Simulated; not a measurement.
# Structure of LuP

LuP in the cubic space group Pm3̄m, with a = 3.399 Å. The picture shows the structure after relaxing cell and atoms with PBE.

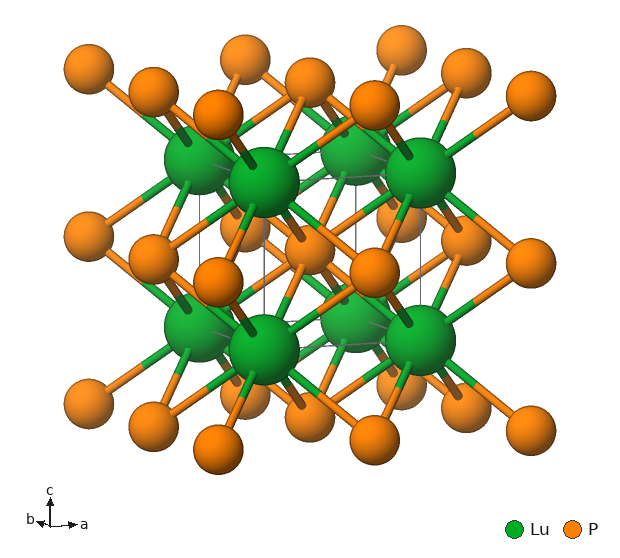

Atoms beyond the cell are drawn where they complete the neighbours of those inside.

**By how many P atoms is Lu surrounded, and in which shape?** Eight P, at the corners of a regular cube, 2.94 Å away.

**And seen from P: to which atoms is it bound?** To eight Lu.

**Which formula do these two numbers give?** Each Lu has 8 bonds to P and each P has 8 to Lu, so there is 8/8 = 1 P for each Lu: LuP.

This arrangement was built for the calculation; it isn't taken from a measured crystal.

Run time: 13 s on 2 threads of Arm Neoverse V1, shared host (cell relaxation, PBE, LuP, 2 atoms, k-mesh 12×12×12, cutoff 420 eV).
